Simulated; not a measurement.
The calculation's input:

```
crystal:
  lattice:
    - [-5.646141, 5.647374, 0.004236]
    - [-5.648335, 0.002051, 5.648301]
    - [-0.004462, 5.647146, 5.645879]
  atoms:
    - { symbol: Al, position: [0.0016029701, 0.0011047558, 0.9997130131] }
    - { symbol: Al, position: [0.0027099553, 0.4986732498, 0.0006754333] }
    - { symbol: Al, position: [0.5021286127, 0.4987699666, 0.0002580491] }
    - { symbol: Al, position: [0.5015374749, 0.0010429278, 0.4997458445] }
    - { symbol: Al, position: [0.0022153451, 0.4987064645, 0.5002235296] }
    - { symbol: Al, position: [0.502536647, 0.4988398541, 0.5007476553] }
    - { symbol: P, position: [0.868935785, 0.8669719941, 0.3670299364] }
    - { symbol: P, position: [0.3921692262, 0.8597107088, 0.3901300294] }
    - { symbol: P, position: [0.870064984, 0.3957536509, 0.3681303503] }
    - { symbol: P, position: [0.8924718473, 0.8595823629, 0.8900476679] }
    - { symbol: P, position: [0.3772028085, 0.3753149104, 0.3753369694] }
    - { symbol: P, position: [0.3690799438, 0.8668703495, 0.8671301034] }
    - { symbol: P, position: [0.8772533164, 0.3753373214, 0.875225292] }
    - { symbol: P, position: [0.3702285188, 0.3955294317, 0.8682587612] }
    - { symbol: Tl, position: [0.5007282826, 0.9992558939, 0.9982802065] }
    - { symbol: Tl, position: [0.0003744113, 0.9995048157, 0.4982318311] }
basis:
  ecutwfc: 420
kpoints:
  mp_grid: { grid: [4, 4, 4] }
hamiltonian:
  xc: pbe
scf:
  occupations: { method: gaussian, width: 0.02 }
  n_extra_bands: 8
output:
  forces: true
  stress: true
  eigenvalues: true
  populations: true
  dos:
    method: { smearing: { sigma: 0.1, scheme: gaussian } }
    projected: true
    de: 0.02
  write_density: true
  write_potential: true
  elf: true
  volumetric_format: npy
```

Launched as:

```sh
dft run input.yaml --threads 4 --pin off --max-ram 9216MiB --backend cpu --events-out ev --progress --plain --runs-dir out
```

Space group Pm (the run itself found P1); a generated structure, not necessarily the stable one.

Theory: DFT PBE, scalar-relativistic, plane waves, PAW.

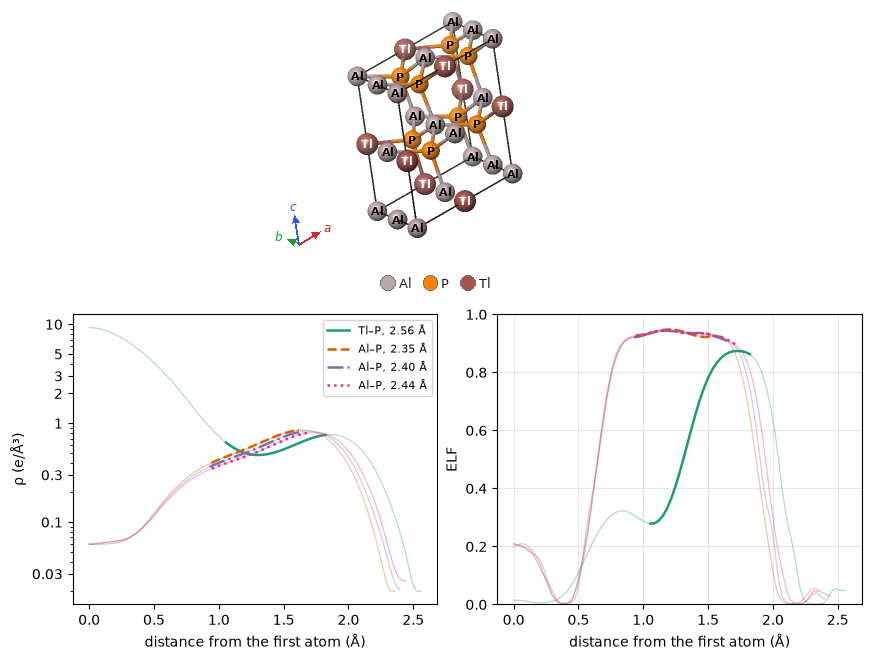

Al$_{3}$TlP$_{4}$. Valence pseudo-density and electron localisation function along straight lines between neighbouring atoms. Thin, pale parts lie inside the atomic spheres. The structure is drawn too.

In a PAW calculation such maps are meaningful between the atoms, not at the nuclei.

**Compare the contacts.**

Tl–P (2.56 Å): the density is about 0.48 e/Å³ at the midpoint; the ELF peaks at about 0.85 in the valence shell of P, 0.8 Å from its nucleus, and is about 0.45 at the midpoint.
Al–P (2.35 Å): the density is about 0.53 e/Å³ at the midpoint; the ELF peaks at about 0.95 between the atoms (a covalent bond).
Al–P (2.40 Å): ρ is about 0.5 e/Å³ halfway; the ELF peaks at about 0.95 between the atoms (a covalent bond).
Al–P (2.44 Å): the density is about 0.47 e/Å³ at the midpoint; the ELF peaks at about 0.95 between the atoms, as expected for a shared electron pair.

The PBE single point behind this (16 atoms in its input) took 24 s on 4 threads of Arm Neoverse V2, with a peak memory of 0.96 GiB. The host was shared, so the time is rough. The program was a development build.
